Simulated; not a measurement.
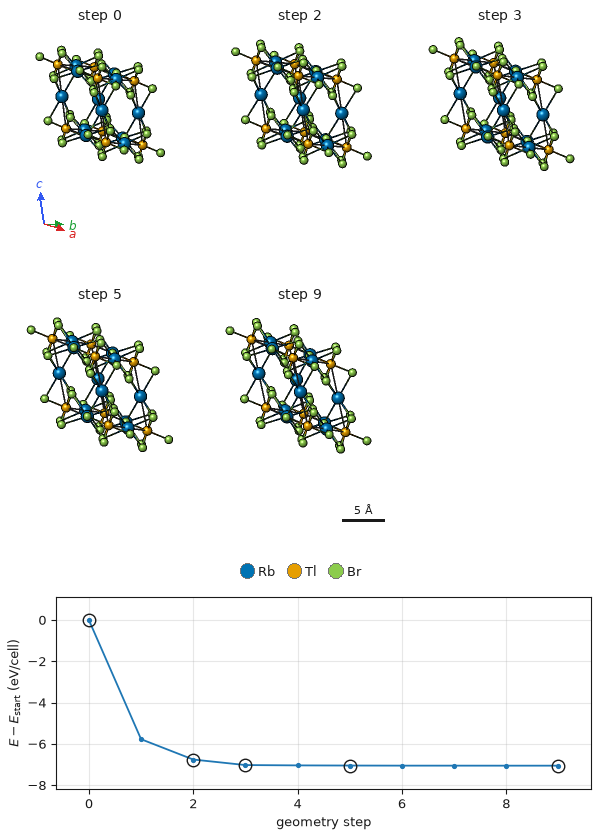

Frames of a relaxation of a crystal of Rb3TlBr6 (built on the K3RuF6-2 type type), marked on the history of the run. Style: ball-and-stick. Shown: the cell of the calculation, from a free direction.

Level of theory: DFT, PBEsol, plane waves, PAW. (plane-wave cutoff 420 eV; k-point mesh 4 × 4 × 4; occupations fermi dirac; smearing width 0.03 eV; no spin polarisation; cell and atoms relaxed; force threshold 0.01 eV/Å; at most 120 steps)

> What happens along the run?

The run was cut off at its time limit before the relaxation converged, so the last structure is only a point on the way. After 9 geometry steps the energy has fallen by 7.052 eV per cell of the calculation. The largest force component goes from 5 to 0.0021 eV/Å. The pressure goes from 14.47 to 0.00 GPa. The largest moves relative to the cell, 0.43 Å, are those of Br atoms. Rb and Tl stay in place. The volume changes by +16.7 %, with a 7.684 → 8.375 Å (+9.0 %), b 7.715 → 8.376 Å (+8.6 %), c 7.765 → 8.371 Å (+7.8 %), α 101.8° → 107.0°, β 101.8° → 106.9°, γ 105.1° → 107.3°. Among the contacts that change: Br–Br 3.195 → 3.863 Å, Br–Tl 2.353 → 2.780 Å, Br–Rb 3.031 → 3.383 Å, Br–Rb 3.052 → 3.384 Å. Among the angles between lasting bonds that change: Rb–Br–Rb 102.4° → 93.1°, Br–Rb–Br 59.5° → 68.4°, Br–Rb–Br 120.5° → 111.6°. Within 0.06 Å the space group is C2/m at the start and R-3m at the end; at a tighter tolerance small leftover displacements or strains of the cell lower it. From step 0 to 2: Br atoms move most (0.21 Å), volume +18.2 %, energy −6.755 eV per cell of the calculation. From step 2 to 3: Br atoms move most (0.11 Å), volume +8.6 %, energy −0.267 eV per cell of the calculation. From step 3 to 5: Br atoms move most (0.11 Å), volume −5.5 %, energy −23.6 meV per cell of the calculation. From step 5 to 9: Br atoms move most (0.09 Å), volume −3.9 %, energy −6.2 meV per cell of the calculation.

```json
{"step": "0", "E − E(0), meV/atom": "0.00", "largest force component, eV/Å": "4.9629", "pressure, GPa": "14.47", "volume, Å³/atom": "41.827"}
{"step": "1", "E − E(0), meV/atom": "-577.04", "largest force component, eV/Å": "1.1840", "pressure, GPa": "4.75", "volume, Å³/atom": "44.638"}
{"step": "2", "E − E(0), meV/atom": "-675.47", "largest force component, eV/Å": "0.4940", "pressure, GPa": "1.76", "volume, Å³/atom": "49.456"}
{"step": "3", "E − E(0), meV/atom": "-702.21", "largest force component, eV/Å": "0.0434", "pressure, GPa": "-0.06", "volume, Å³/atom": "53.730"}
{"step": "4", "E − E(0), meV/atom": "-703.83", "largest force component, eV/Å": "0.0040", "pressure, GPa": "-0.01", "volume, Å³/atom": "51.843"}
{"step": "5", "E − E(0), meV/atom": "-704.57", "largest force component, eV/Å": "0.0110", "pressure, GPa": "-0.01", "volume, Å³/atom": "50.785"}
{"step": "6", "E − E(0), meV/atom": "-705.01", "largest force component, eV/Å": "0.0274", "pressure, GPa": "0.03", "volume, Å³/atom": "49.266"}
{"step": "7", "E − E(0), meV/atom": "-705.07", "largest force component, eV/Å": "0.0212", "pressure, GPa": "0.01", "volume, Å³/atom": "49.187"}
{"step": "8", "E − E(0), meV/atom": "-705.16", "largest force component, eV/Å": "0.0018", "pressure, GPa": "0.00", "volume, Å³/atom": "49.013"}
{"step": "9", "E − E(0), meV/atom": "-705.19", "largest force component, eV/Å": "0.0021", "pressure, GPa": "0.00", "volume, Å³/atom": "48.819"}
```

Time and hardware: the PBEsol relaxation behind this (10 atoms in its input) was stopped at its time limit after 5.7 min of wall time on 4 threads of Intel Xeon at 2.5 GHz (Skylake/Cascade Lake), with a peak memory of 1.4 GiB. The command was `dft run input.yaml --threads 4 --pin off --max-ram 4608MiB --backend cpu --events-out ev --progress --plain --runs-dir out`. The host was shared, and the program was a development build.
